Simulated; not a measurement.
## Electronic structure of CH3GeMg (doublet) in real space

The calculation's input:

```
crystal:
  periodic: [false, false, false]
  atoms:
    - {symbol: C, position_ang: [-0.634181, -0.134985, -0.215115]}
    - {symbol: Ge, position_ang: [1.401284, -0.165591, -0.130058]}
    - {symbol: Mg, position_ang: [1.909180, 2.241448, 0.882315]}
    - {symbol: H, position_ang: [-1.114198, -0.034637, 0.779202]}
    - {symbol: H, position_ang: [-0.933145, -1.121419, -0.633292]}
    - {symbol: H, position_ang: [-1.034052, 0.648645, -0.889792]}
basis:
  gaussian:
    orbitals: def2-TZVPD
magnetization:
  spin_polarized: true
  initial_magnetization: 1
hamiltonian:
  xc: pbe0
output:
  forces: true
  orbitals: {seedname: orbitals}
```

Run with:

```sh
dft run input.yaml --threads 1 --pin off --max-ram 2610MiB --events-out events.jsonl --progress --plain --runs-dir runs
```

Geometry: PBE-D3(BJ)/def2-SVP; ⟨S²⟩ = 0.87, above the pure value of 0.75.

Computed with an electronic-structure code, isolated molecule in a Gaussian basis; Kohn-Sham density functional theory, functional PBE0.

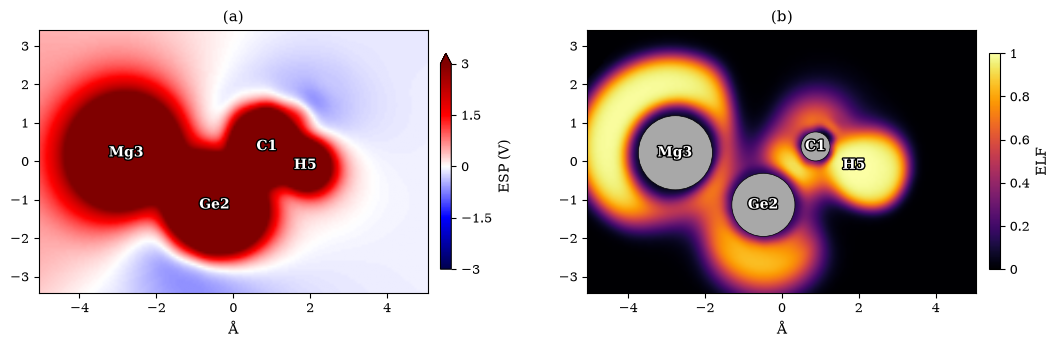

Figure 1. (a) electrostatic potential; (b) ELF on the plane of atoms Ge2, C1 and H5. Grey discs cover the atomic cores in the ELF map.

Question: Read the bonding off the picture.

Answer: Atoms in the plane: C, Ge, Mg and H.
C–Ge (2.04 Å): the ELF peaks at about 0.90 in the valence shell of C, 0.7 Å from its nucleus, and is about 0.70 at the midpoint.
Mg–Ge (2.66 Å): the ELF peaks at about 0.65 in the valence shell of Ge, 1.3 Å from its nucleus, and is about 0.65 at the midpoint.
C–H (1.11 Å): the ELF climbs to about 1 towards the hydrogen, as it does in any bond to H; a covalent bond by its length.
In this plane, outside the dense part of the molecule, the potential is most negative (−0.7 V) near Ge2.

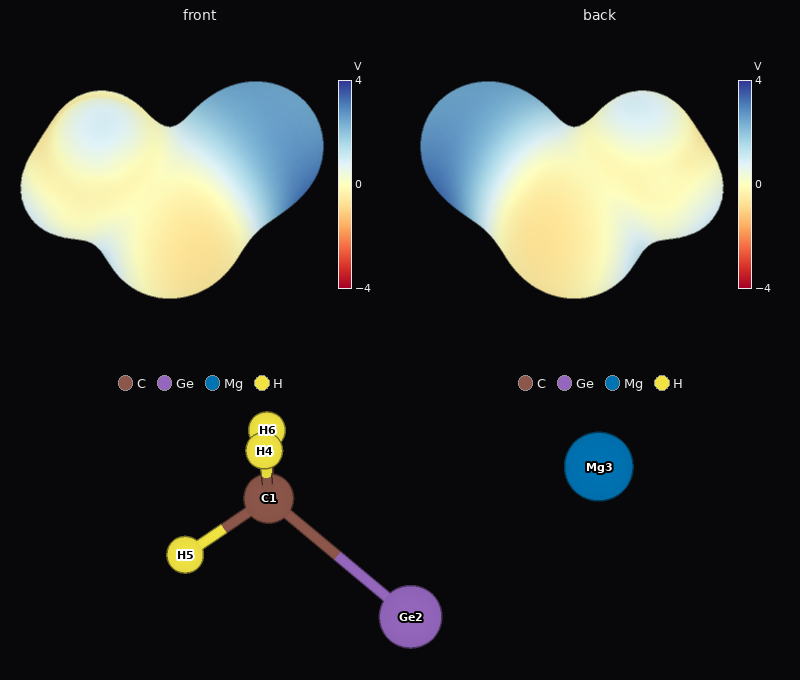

Figure 2. The molecular electrostatic potential painted on the density surface at 0.004 e/bohr³, seen from the front and from behind; the colour scale runs from red (negative) to blue (positive). The bare structure is drawn below in the same view.

Question: Which sites attract a positive test charge, and which a negative one?

Answer: A positive charge is drawn to the negative regions and a negative charge to the positive ones. The most negative region (about −0.7 V, or −16 kcal/mol for a unit charge) lies over Ge2, the most positive (about +3.2 V, or +74 kcal/mol for a unit charge) over Mg3.

The run behind this (6 atoms in its input) took 20 s (wall time) on one thread of Arm Neoverse V1. The host was shared, and the program was a development build.
